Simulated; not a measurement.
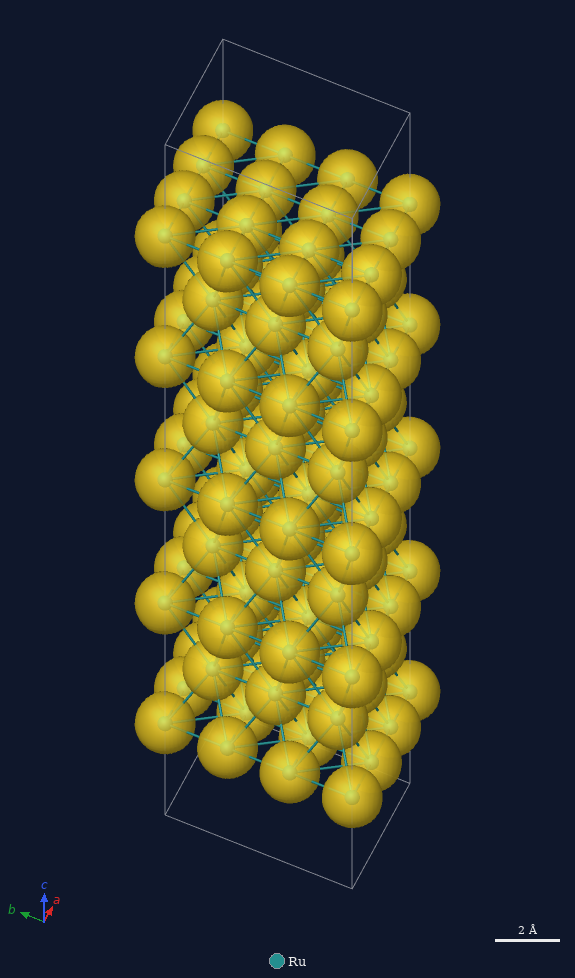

Figure 1: Ru (slab). Isosurface of the valence electron density at 0.8 e/Å³ (yellow), seen at an oblique angle. Sticks mark near contacts.

Computed without spin polarisation.

Computed with an electronic-structure code, DFT PBE, scalar-relativistic, plane waves, PAW.

The density is the valence pseudo-density of a PAW calculation; it isn't the true density close to the nuclei.

```
CELL_PARAMETERS angstrom
2.70600 0.00000 0.00000
1.35300 2.34346 0.00000
0.00000 0.00000 34.52800
ATOMIC_POSITIONS crystal
Ru 0.00000 0.00000 0.25282
Ru 0.33333 0.33333 0.31279
Ru 0.00000 0.00000 0.37511
Ru 0.33333 0.33333 0.43779
Ru 0.00000 0.00000 0.50000
Ru 0.33333 0.33333 0.56221
Ru 0.00000 0.00000 0.62489
Ru 0.33333 0.33333 0.68721
Ru 0.00000 0.00000 0.74718
```

Which contacts does the surface bridge?

At this value the density breaks into separate islands; it holds about 75 % of the electrons treated as valence (semicore included). It bridges none of the near contacts. It is pinched off along the shortest Ru–Ru (2.59 Å), Ru–Ru (2.66 Å) and Ru–Ru (2.71 Å) contacts. On the grid the lowest density along these lines, outside the cores, is 0.48 e/Å³ (Ru–Ru, 2.59 Å), 0.42 e/Å³ (Ru–Ru, 2.66 Å) and 0.38 e/Å³ (Ru–Ru, 2.71 Å).

The PBE relaxation behind this (9 atoms in its input) took 87 s of wall time on 4 threads of Intel Xeon 6975P-C (Granite Rapids), with a peak memory of 1.1 GiB. Command: `dft run input.yaml --threads 4 --pin off --max-ram 10240MiB --backend cpu --events-out ev --progress --plain --runs-dir out`. The host was shared with other jobs. The program was a development build.
